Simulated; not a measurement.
# Moving the knobs of a GW run on PtSe2 (1T monolayer)

A base run on PtSe2 (1T monolayer), then changed inputs.

Program: an electronic-structure code. Level of theory: G0W0 on LDA, plane waves, PAW. Results are calculated unless marked as measured.

### 1. Starting point

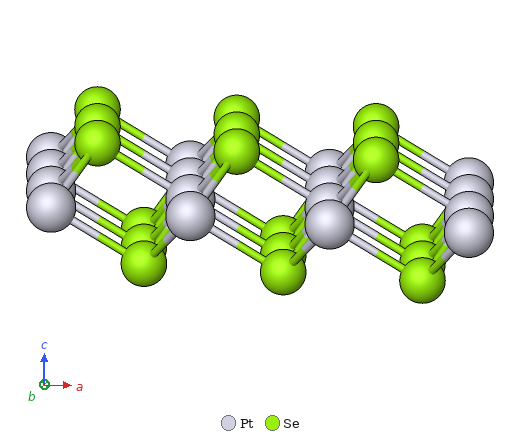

The cell as given, nearly edge on (platinum light grey, selenium green). 3×3×1 cells are drawn. Some periodic images of atoms are drawn too.

The cell holds 3 atoms: 1 Pt and 2 Se. Cell: a = 3.675 Å, b = 3.675 Å, c = 28.400 Å, α = 90.0°, β = 90.0°, γ = 120.0°. Vacuum lies along c.

The structure was relaxed with LDA. The runs that relaxed it are not among those shown. Spin-orbit coupling is left out unless a step names it. The default PAW set here is soft_2. Its files were made with PBE. The Coulomb interaction is cut off across the vacuum.

### 2. The base run: 6×6×1 mesh, 441 empty bands, screening to 70 eV

G0W0 replaces the xc potential by the self-energy, built once from these orbitals. Only a window of levels is corrected, while the sums run over the empty bands that the input names.

input.yaml

```yaml
crystal:
  lattice:
    - [3.6754923933, 0.0, 0.0]
    - [-1.8377461967, 3.183069784, 0.0]
    - [0.0, 0.0, 28.4]
  atoms:
    - { symbol: Pt, position: [0.0, 0.0, 0.5] }
    - { symbol: Se, position: [0.3333333333, 0.6666666667, 0.5453674991] }
    - { symbol: Se, position: [0.6666666667, 0.3333333333, 0.4546325009] }
  periodic: [true, true, false]
kpoints:
  mp_grid: { grid: [6, 6, 1] }
hamiltonian:
  xc: lda
scf:
  occupations: { method: fixed }
  convergence: { dr2_threshold: 1.0e-10 }
gw:
  n_empty_bands: 441
  ecut_chi: 70.0
  qp_bands: [v2, c2]
  qp_kpoints: band_edges
  screening: { model: contour_deformation }
```

The run is started by

```sh
$ dft run input.yaml --threads 3 --pin off --max-ram 92160MiB --backend cuda --events-out ev --progress --plain --runs-dir out --devices 1 --max-vram 13GiB
```

Numbers of over 12 decimals in the logs are rounded to 6 here.

Output:

```text
GPUs: using 1 of 1 available (devices: 1).
Engine: dft, x86_64-unknown-linux-gnu
Pseudopotentials: kind: paw
Pseudopotential: Pt, paw, valence charge 18, recommended cutoff 420 eV (normal), Pt.paw
Pseudopotential: Se, paw, valence charge 16, recommended cutoff 420 eV (normal), Se.paw
Functional definition: SPW92
  exchange = slater_x
  correlation = pw_c
device memory: the entry about to start is reckoned to put 2.9 GiB on a device that reports 54.9 GiB free (of which the cap on the GPU budget leaves the run 13.0 GiB)
GPU FFT provider: cuFFT
GPU libraries: cuBLAS 13.8.2, cuFFT 12.4.0, cuSOLVER 12.3.4
Crystal: 3 atoms, lattice volume = 332.262 Å³
Basis set: ecut = 420 eV, 6503 PW (Γ)
Bands: 30, of which v1, the nominal top of the filled ones, is band 25 counted from 1 (24 counted from 0)
Symmetry: 12 space group operations
Space group: P-3m1 (ITA 164), of the structure as read, at distance tolerance 6.9e-5 Å
k-points: 7 of 36
Non-local potential: Pt, projectors of the file, l = 0: 3, l = 1: 2, l = 2: 2, l = 3: 1
Non-local potential: Se, projectors of the file, l = 0: 2, l = 1: 2, l = 2: 3, l = 3: 1
PAW form: soft (Blöchl's): semilocal exchange-correlation on the pseudo side does not see the compensation charge
PAW frozen core: Pt, regenerated for the run's functional, and the local potential with it (the file was generated under x = pbe(κ = 0.804, μ = 0.219515), c = pbe(β = 0.066725))
PAW frozen core: Se, regenerated for the run's functional, and the local potential with it (the file was generated under x = pbe(κ = 0.804, μ = 0.219515), c = pbe(β = 0.066725))
PAW one-centre angular grid: Pt, 590 points (default); XC on 64 Gauss nodes
PAW one-centre angular grid: Se, 590 points (default); XC on 64 Gauss nodes
Initial density: superposition of atomic densities (neutral atoms: chi_scale 0, normalization atom), corrected by the library's trained network
Initial wavefunctions: pseudopotential atomic-orbital guess
GPU buffer pool allocated for 120000 grid points (all kernels)
GPU transforms: local potential and band sums: pruned to the plane-wave sphere, on 25×25×192
Functional: x = slater, c = lda
SCF iter   1: F=—  HF=-23012.504595 eV  |F-HF|=—  |Δ(HF+E_count)|=         —  Δρ=2.34e-3  dr2=9.43e-3  ethr=1.77e-3  ⟨swp⟩=7.1  Hψ=974  notcnv=0  defer=21
preconditioner: auto → Resta (q_TF=auto, 1.990 Å⁻¹)  ε∞=2.0  [insulator: Δε(μ)=1.699 eV  Ē_g=9.656 eV  n_scr=34 (ndim 8)  ℏωp=9.6 eV  f_vac=0.783  ε∞_Penn≈2.0  vacuum switching on, ρ_ref=6.8e-3 e/Å³]
SCF iter   2: F=—  HF=-23012.496694 eV  |F-HF|=—  |Δ(HF+E_count)|=   7.90e-3  Δρ=1.09e-3  dr2=2.11e-3  ethr=1.89e-5  ⟨swp⟩=4.4  Hψ=588  notcnv=0  defer=21
[...]
E_hartree    = 58633.208970
  E_xc         = -467.907709
  E_vxc        = -500.180583  (∫ρ·V_xc dr)
  E_paw        = -12832.781874  (= ΣΔE_a)
  E_vpaw       = 129.548362  (= ΣTr[D̂ρ^β])
  E_aug_tail   = -0.001013  (compensation charges beyond the density's cutoff)
  E_ewald      = 50413.529362
  E_core_change = 4.898594  (= ΣΔE_core)
  E_smearing   = -0.000000  (= −TS)
  E_closure    = 0.000000  (closes the sum)
  Σ components = -23012.496647   (vs F -23012.496647, Δ=0.00e0)
--- Band table (eV; the first three rows and the last of 7) ---
  k-point 0: bands = [... 21 lower, -7.1732, -6.6081, -5.9234, -5.9234, -2.7770, -2.7770, -1.3256 (-1.3256°), -0.6705, ... 1 higher]
  k-point 1: bands = [... 21 lower, -7.9379, -6.1744, -6.0949, -5.9941, -4.2435, -3.1356, -0.4467 (-0.4473°), -0.1007, ... 1 higher]
  k-point 2: bands = [... 21 lower, -8.3163, -7.3505, -6.8165, -6.5055, -4.0724, -3.1812, -0.9699, 0.6915, ... 1 higher]
  k-point 6: bands = [... 21 lower, -8.5973, -8.3021, -6.9174, -6.9174, -4.0860, -4.0860, 0.2979, 2.2674, ... 1 higher]
  ° read free of the cell's end (the report's vacuum.weakly_bound_levels)
--- G₀W₀: contour deformation, 7 samples at zero and on the imaginary axis and 1 off it, 36 q-points, 441 empty bands' worth ---
  eigenvalues of the whole cell's RPA ε∞ on this k-mesh (on a slab, of 1 + 4πα/V) = 1.1642, 4.3511, 4.3511; static W/v taken at q = 0 is 0.449464
  gw.qp_kpoints: band_edges: 6 of 7 stored k-points solved, in 1 pass; an edge of the gap read off the rows below is read off those points alone
    valence top: of the k-points left out ik 3 came nearest to being solved in a further pass, in band 25 (counted from 1, as in the quasiparticle table): it holds the edge there only if its correction is more favourable than any solved in that band by at least 1.472 eV; those differ by 0.081 eV
    conduction bottom: of the k-points left out ik 3 came nearest to being solved in a further pass, in band 26 (counted from 1, as in the quasiparticle table): it holds the edge there only if its correction is more favourable than any solved in that band by at least 0.835 eV; those differ by 0.031 eV
    ik  band        ε_KS         Σx   Σc(E_QP)       V_xc       Z   E_QP_lin       E_QP  E_QP is
     0    24     -5.9234   -17.8782     1.2036   -16.5947  0.7152    -6.0035    -6.0033  root
     0    25     -5.9234   -17.8782     1.2036   -16.5947  0.7152    -6.0035    -6.0033  root
     0    26     -2.7770   -17.0663    -3.1831   -21.0182  0.6694    -1.9783    -2.0081  root
     0    27     -2.7770   -17.0663    -3.1831   -21.0182  0.6694    -1.9783    -2.0081  root
     1    24     -6.0949   -20.0644     1.9541   -17.9693  0.7084    -6.2366    -6.2358  root
     1    25     -5.9941   -19.6859     1.6222   -17.9770  0.7152    -6.0811    -6.0808  root
     1    26     -4.2435   -16.0353    -2.6023   -19.3953  0.7239    -3.4605    -3.4859  root
     1    27     -3.1356   -16.3641    -3.1862   -20.3249  0.6906    -2.3193    -2.3610  root
[...]
6    24     -6.9174   -25.1792     3.3134   -21.7362  0.6904    -7.0478    -7.0470  root
     6    25     -6.9174   -25.1792     3.3134   -21.7362  0.6904    -7.0478    -7.0470  root
     6    26     -4.0860   -15.6766    -3.0166   -19.4588  0.7128    -3.2915    -3.3204  root
     6    27     -4.0860   -15.6766    -3.0166   -19.4588  0.7128    -3.2915    -3.3204  root
[key lines of the parts left out:]
SCF converged after 10 iterations
Free energy (F): -23012.496647 eV
Fermi energy:    -5.923430 eV
```

Wall time 29 s (1 × NVIDIA H100 80GB HBM3 (shared by 6 runs) with 3 threads of AMD EPYC 7R13 (Zen 3), shared host); peak memory 1.7 GiB.

This step gave:

```
bands summed                                 : 466
plane waves in the screening matrix          : 477
q-points in the mesh                         : 36
G0W0 gap on the mesh                         : 2.517 eV
k of the valence top                         : 0, 0, 0
k of the conduction bottom                   : 0, 0.1667, 0
starting gap on the mesh                     : 1.680 eV
Z at the valence top                         : 0.7152
Z at the conduction bottom                   : 0.7239
least direct G0W0 gap on the computed points : 2.595 eV
```

The gap on the mesh goes from 1.68 eV to 2.52 eV, a correction of +0.84 eV. Between the two edge states, bare exchange in place of the xc potential would open the gap by 4.64 eV, and correlation takes back 3.81 eV.

### 3. Variant: wavefunction cutoff

input.yaml: that of step 2 with these lines changed.

```diff
@@ -16,6 +16,5 @@
   occupations: { method: fixed }
-  convergence: { dr2_threshold: 1.0e-10 }
 gw:
-  n_empty_bands: 441
-  ecut_chi: 70.0
+  n_empty_bands: 754
+  ecut_chi: 100
   qp_bands: [v2, c2]
@@ -23 +22,3 @@
   screening: { model: contour_deformation }
+basis:
+  ecutwfc: 700
```

Output:

```text
GPUs: using 1 of 1 available (devices: 1).
[...]
GPU FFT provider: cuFFT
GPU libraries: cuBLAS 13.8.2, cuFFT 12.4.0, cuSOLVER 12.3.4
Crystal: 3 atoms, lattice volume = 332.262 Å³
Basis set: ecut = 700 eV, 13881 PW (Γ)
Bands: 30, of which v1, the nominal top of the filled ones, is band 25 counted from 1 (24 counted from 0)
[... 1 set-up line as in the run before ...]
[...]
k-points: 7 of 36
[...]
GPU buffer pool allocated for 256000 grid points (all kernels)
[...]
SCF iter   1: F=—  HF=-23012.510578 eV  |F-HF|=—  |Δ(HF+E_count)|=         —  Δρ=2.36e-3  dr2=9.64e-3  ethr=1.77e-3  ⟨swp⟩=7.0  Hψ=973  notcnv=0  defer=19
[...]
SCF iter   7: F=-23012.501203 eV  HF=-23012.501203 eV  |F-HF|=2.33e-8  |Δ(HF+E_count)|=   3.42e-8  Δρ=2.81e-6  dr2=3.76e-8  ethr=2.00e-10  ⟨swp⟩=20.0  Hψ=1131  notcnv=0
SCF 1 converged in 7 iterations: F = -23012.501203 eV  dr2 = 3.76e-8
[...]
NSCF: frozen V_eff on 7 k-points
[...]
G₀W₀ screening: q 1/7
[... further progress lines ...]
SCF converged after 7 iterations
Free energy (F): -23012.501203 eV
[...]
Internal energy: -23012.501203 eV  (E = F + TS)
E sigma→0 (E₀):  -23012.501203 eV
Fermi energy:    -5.923270 eV
[...]
--- Band table (eV; the first three rows and the last of 7) ---
  k-point 0: bands = [... 21 lower, -7.1736, -6.6079, -5.9233, -5.9233, -2.7769, -2.7769, -1.3260 (-1.3260°), -0.6709, ... 1 higher]
  k-point 1: bands = [... 21 lower, -7.9381, -6.1743, -6.0949, -5.9941, -4.2433, -3.1354, -0.4472 (-0.4478°), -0.1009, ... 1 higher]
  k-point 2: bands = [... 21 lower, -8.3166, -7.3506, -6.8165, -6.5055, -4.0722, -3.1810, -0.9702, 0.6910, ... 1 higher]
  k-point 6: bands = [... 21 lower, -8.5978, -8.3019, -6.9177, -6.9177, -4.0858, -4.0858, 0.2976, 2.2670, ... 1 higher]
  ° read free of the cell's end (the report's vacuum.weakly_bound_levels)
[...]
0    24     -5.9233   -17.8785     1.0072   -16.5949  0.7137    -6.2025    -6.1996  root
     0    25     -5.9233   -17.8785     1.0072   -16.5949  0.7137    -6.2025    -6.1996  root
     0    26     -2.7769   -17.0659    -3.3290   -21.0178  0.6673    -2.1390    -2.1540  root
     0    27     -2.7769   -17.0659    -3.3290   -21.0178  0.6673    -2.1390    -2.1540  root
     1    24     -6.0949   -20.0522     1.7849   -17.9589  0.7070    -6.4072    -6.4033  root
     1    25     -5.9941   -19.6855     1.4329   -17.9766  0.7137    -6.2730    -6.2701  root
     1    26     -4.2433   -16.0347    -2.7319   -19.3945  0.7224    -3.5993    -3.6155  root
     1    27     -3.1354   -16.3637    -3.3356   -20.3243  0.6888    -2.4775    -2.5103  root
[...]
6    24     -6.9177   -25.1779     3.1636   -21.7347  0.6889    -7.2013    -7.1972  root
     6    25     -6.9177   -25.1779     3.1636   -21.7347  0.6889    -7.2013    -7.1972  root
     6    26     -4.0858   -15.6761    -3.1441   -19.4581  0.7113    -3.4292    -3.4480  root
     6    27     -4.0858   -15.6761    -3.1441   -19.4581  0.7113    -3.4292    -3.4480  root
```

Run time: 85 s. Hardware: 1 × NVIDIA H100 80GB HBM3 (shared by 6 runs) with 3 threads; peak memory 3.2 GiB; 2.3 min of CPU time.

The G0W0 gap on the mesh is 2.584 eV.

Against the base:

| setting | base | variant |
| --- | --- | --- |
| empty bands | 441 | 754 |
| screening cutoff (eV) | 70.0 | 100 |
| typed cutoff | - | 700 |

| quantity | variant | base |
| --- | --- | --- |
| starting gap on the mesh | 1.680 | 1.680 |
| G0W0 gap on the mesh | 2.584 | 2.517 |
| least direct G0W0 gap on the computed points | 2.655 | 2.595 |
| Z at the valence top | 0.714 | 0.715 |
| Z at the conduction bottom | 0.722 | 0.724 |

### 4. Results

```yaml
base: 2.52 eV, 29 s
wavefunction_cutoff: 2.58 eV, 85 s
```

What this shows: Wavefunction cutoff: the gap moves by +0.07 eV and the time by a factor of 3.0 (the plane-wave cutoff goes from 420 to 700 eV). The variant differs from the base in empty bands, screening cutoff and typed cutoff together, so the change can't be laid to one of them. All runs here use a coarse mesh and modest cutoffs; they test settings and are not final values. The mesh in the plane is coarse for a sheet; gap and any exciton binding can still move on denser ones. The runs have no spin polarisation. For a closed low-spin shell that is the natural state; where a d or f shell is open it is a constraint, and the gap is then not the crystal's own. With d states at the gap, one-shot GW leans hard on its start. The many-body steps are scalar-relativistic: spin-orbit coupling is not in them.

[Paths, hosts, dates, memory and timing lines, banners, echoed tables and standing remarks are left out of the program output.]

[Logs are printed without paths, hosts, clocks, repeated set-up lines and the standing remarks that a program may print on its own settings, such as how far it seeks lower states.]

[Runs of the session that timed out or met a known fault of the program may be left out.]

[Cells called generated may have been cut or substituted from an entry of the Crystallography Open Database or the Materials Project.]

[Hosts, paths, dates, database ids (printed as entryN), source tags and the programs' standing remarks are cut or masked in the printed files.]
